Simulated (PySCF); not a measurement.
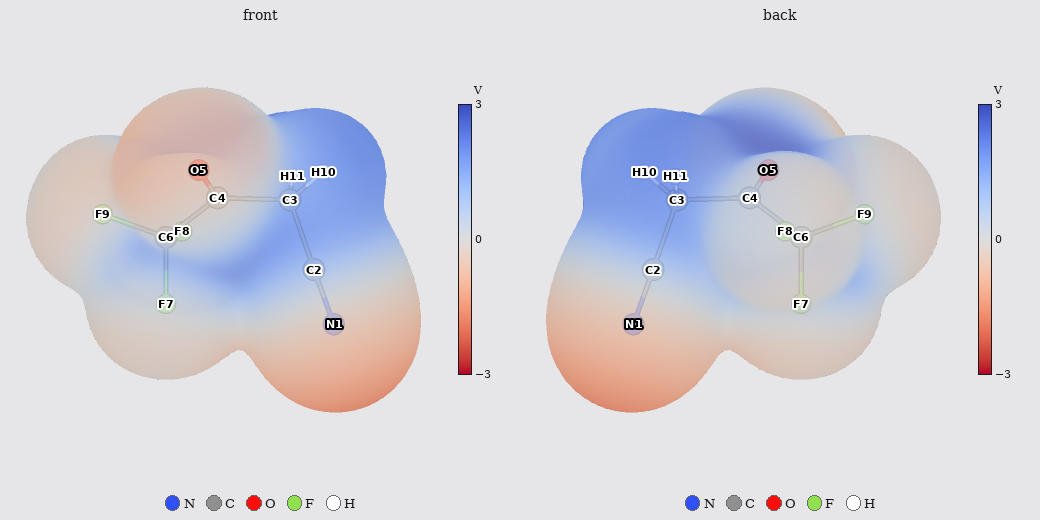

The picture shows: C4H2F3NO. The electrostatic potential painted on the density surface at 0.002 e/bohr³, seen from the front and from behind; the colour scale runs from red (negative) to blue (positive).

Geometry: GFN2-xTB.

Computed with PBE0/pcSseg-1, SCF density, gas phase, non-relativistic (PySCF 2.14.0).

```xyz
11

N    -2.3540    0.8648   -1.0391
C    -1.6953    0.1634   -0.4277
C    -0.8787   -0.7323    0.3639
C     0.3952   -0.0551    0.8056
O     0.7433    0.1070    1.9335
C     1.2680    0.4575   -0.3828
F     0.8482    1.6579   -0.7954
F     1.2026   -0.3726   -1.4351
F     2.5484    0.5666   -0.0393
H    -1.4409   -1.0524    1.2454
H    -0.6314   -1.6021   -0.2550
```

**Describe the electrostatic potential map.**

The most negative region (about −1.5 V) lies over N1, the most positive (about +2.4 V) over the π face of C4. N1 is a likely acceptor of a hydrogen bond.

**What dipole moment does the calculation give?**

Its dipole moment is 3.30 D.

Run time: the PBE0/pcSseg-1 NMR shielding run behind this (11 atoms in its input) took 27 s on one thread of Arm Neoverse V1, with a peak memory of 0.73 GiB. The host was shared with other jobs.
